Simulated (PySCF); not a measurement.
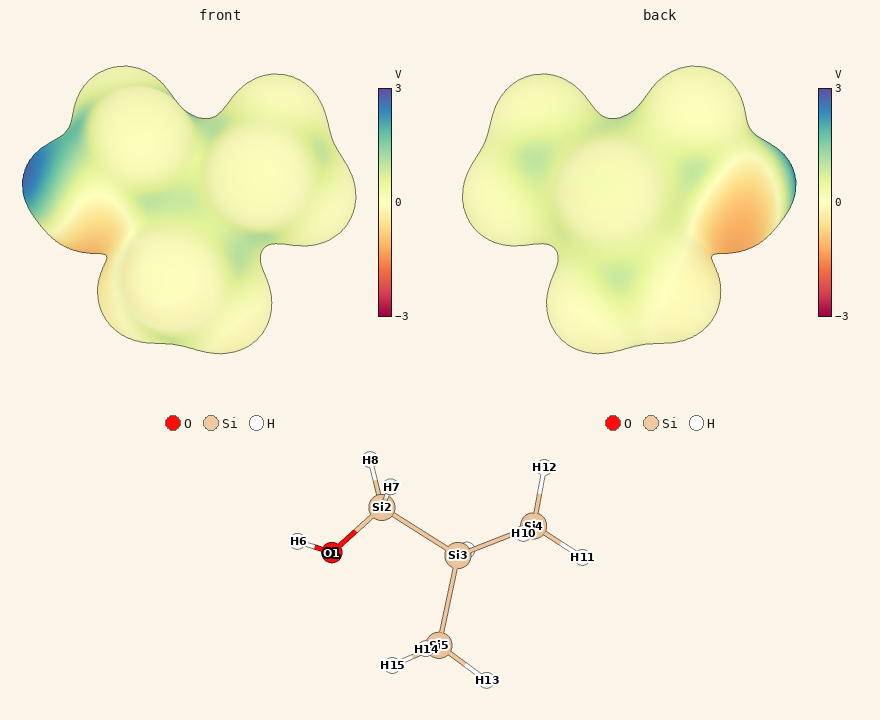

Figure. H$_{10}$OSi$_{4}$ (SMILES O[SiH2][SiH]([SiH3])[SiH3]). The electrostatic potential painted on the density surface at 0.002 e/bohr³, seen from the front and from behind; red is negative and blue positive. The bare structure is drawn below in the same view.

Geometry: PBE0-D3(BJ)/def2-SVP.

Computed with B3LYP/def2-SVPD, SCF density, gas phase (PySCF 2.14.0).

```xyz
15

O    -0.7764   -2.0737    1.5967
Si   -1.5576   -1.0530    0.5222
Si    0.1594   -0.1757   -0.8052
Si   -0.3135    2.0558   -1.3356
Si    2.0747   -0.2969    0.5430
H    -1.3096   -2.4648    2.2955
H    -2.2528    0.0615    1.2481
H    -2.6014   -1.7773   -0.2725
H     0.3543   -0.9830   -2.0526
H    -0.4648    2.8257   -0.0618
H     0.7957    2.6620   -2.1347
H    -1.5856    2.1713   -2.1144
H     3.2378    0.3608   -0.1316
H     1.8065    0.4219    1.8262
H     2.4245   -1.7187    0.8329
```

Describe the electrostatic potential map.

The most negative region (about −1.1 V, or −25 kcal/mol for a unit charge) lies over O1, the most positive (about +2.5 V, or +58 kcal/mol for a unit charge) over H6. O1 is a likely acceptor of a hydrogen bond.

What dipole moment does the calculation give?

Its dipole moment is 1.31 D.

Time and hardware: the TDDFT B3LYP/def2-SVPD run behind this (15 atoms in its input) needed 3 min of wall time on one thread of Arm Neoverse V2, with a peak memory of 0.93 GiB. The host was shared with other jobs.
